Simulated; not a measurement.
```xyz
4
charge 0, multiplicity 1
O    -0.9118    0.4502   -0.3087
Si   -0.3833   -0.9218    0.7488
Cl    1.7131   -0.8331    0.5231
H    -0.2608    0.9804   -0.7800
```

Geometry: moved along internal coordinates away from the minimum.

Describe the molecule in this file.

The molecule is ClHOSi. As SMILES it reads `O[Si]Cl`. Among its groups: Si–O bond. All atoms lie on one plane. Coordination: 1 O bent; 1 Si bent.

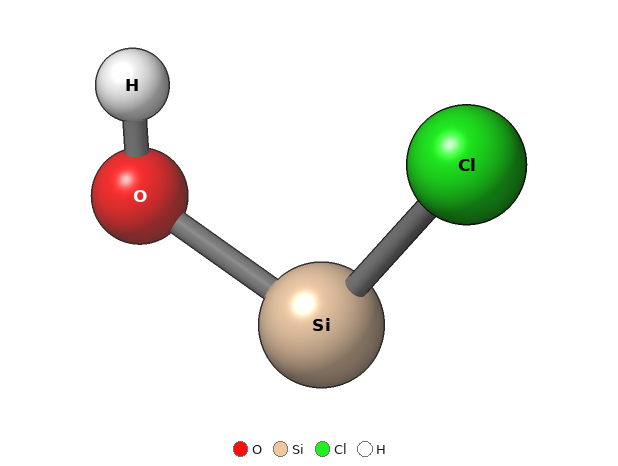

Source: calculation with the program.

Run time: the run behind this (4 atoms in its input) took 3.1 s on 2 threads (processor not recorded). The program was a development build.
